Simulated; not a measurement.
# Phonon dispersion of BeH₂

BeH₂ (space group Fm3̄m, No. 225), a = 3.939 Å. Frequencies computed with PBEsol by density-functional perturbation theory on 4 × 4 × 4 wavevectors (a plane-wave cutoff of 420 eV and 16 × 16 × 16 k-points), at the computed lattice constants.

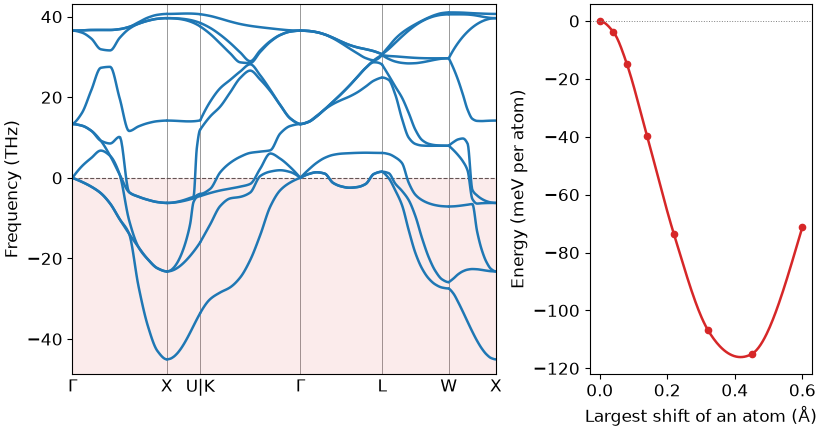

Imaginary frequencies are drawn below zero, as usual. Five branches dip below zero; the softest mode has 45.03i THz, at X. In the harmonic approximation the energy therefore falls when the atoms are displaced along that mode, so this structure of BeH₂ isn't a minimum of the energy with PBEsol. In it H has 100 % of the kinetic energy. The right-hand panel shows the energy as the atoms are moved along this pattern in the fixed cell: it falls to −115.1 meV per atom at a shift of about 0.45 Å and then rises again, one side of a double well. Interpolated over the whole Brillouin zone, roughly 33 % of the modes are imaginary.

The structure was drawn up for calculations; no measured crystal of this kind stands behind it.

The run (DFPT phonons, PBEsol, BeH2, 3 atoms, k-mesh 16×16×16, cutoff 420 eV, q-mesh 4×4×4) took 44 s on 4 threads of Arm Neoverse V2, shared host.
